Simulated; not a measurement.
```xyz
31

W     1.3708    0.0141    1.3824
O     1.1466   -0.1066    3.0952
O     3.0834    0.1499    1.1662
O    -0.8428   -0.0359    1.0592
C    -1.6845    0.8846    0.8198
C    -3.1200    0.4580    0.6360
C    -1.3331    2.2631    0.7337
C    -0.0336    2.7399    0.9221
C     0.2844    4.2067    0.8578
O     1.0010    1.9876    1.1654
H    -3.7894    1.2932    0.3603
H    -3.1686   -0.3330   -0.1396
H    -3.4808   -0.0023    1.5792
H    -2.1247    2.9951    0.5262
H    -0.6089    4.8256    0.6569
H     1.0447    4.3815    0.0687
H     0.7470    4.5222    1.8161
O     1.1764   -1.9650    1.0312
C     0.9516   -2.7305    0.0020
C     0.9026   -4.1948    0.3341
C     0.7683   -2.2690   -1.3037
C     0.8394   -0.8929   -1.6680
C     0.6623   -0.4830   -3.1092
O     1.0601    0.0388   -0.8336
H     0.7164   -4.8248   -0.5545
H     1.8609   -4.4939    0.8072
H     0.1097   -4.3719    1.0900
H     0.5766   -3.0113   -2.0896
H     0.3953   -1.3270   -3.7709
H     1.6054   -0.0222   -3.4693
H    -0.1167    0.3036   -3.1714
```

Geometry: PBE-D4/def2-SVP; core potentials replace the inner electrons of W; not at a stationary point (largest force 1.4 eV/Å).

All numbers below come from an electronic-structure code, RKS PBE0-D4/def2-TZVP.

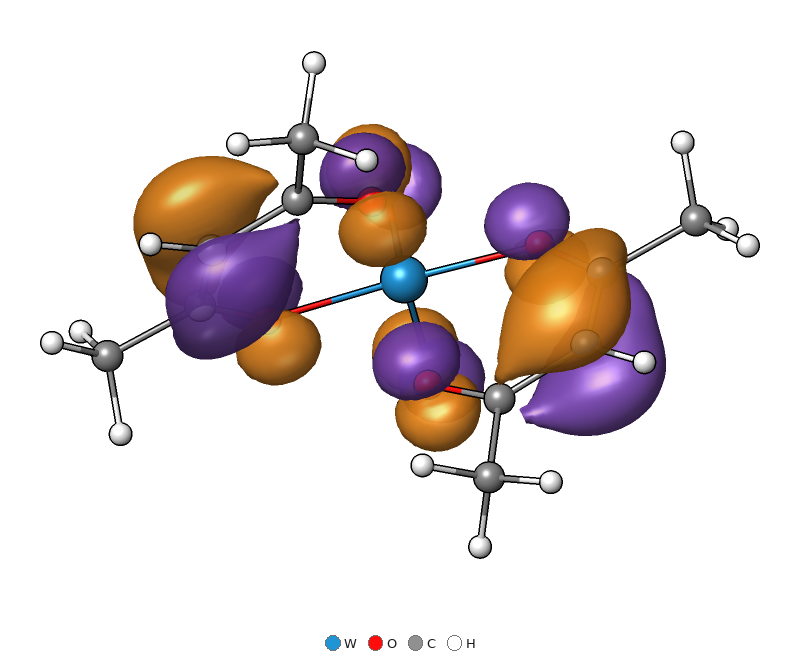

C$_{10}$H$_{14}$O$_{6}$W. One frontier orbital at ±0.1 Å⁻³ᐟ² (orange and purple are the two phases), seen across its widest extent.

### Which orbital is it: HOMO or LUMO?

The HOMO, at −7.18 eV. By Hirshfeld shares it lies mainly on C7 (about 15 %), C21 (about 15 %), O4 (about 10 %), O24 (about 10 %), O2 (about 5 %) and O3 (about 5 %).

The PBE0-D4/def2-TZVP single point behind this (31 atoms in its input) took 15 s on one NVIDIA H100 GPU, with 2 threads of AMD EPYC 7R13. The command was `dft run in.yaml --threads 2 --pin off --events-out ev --progress --plain --max-ram 32768MiB --backend cuda --devices 0, --max-vram 18GiB`. The host and GPU were shared, so the time is rough. The program was a development build.
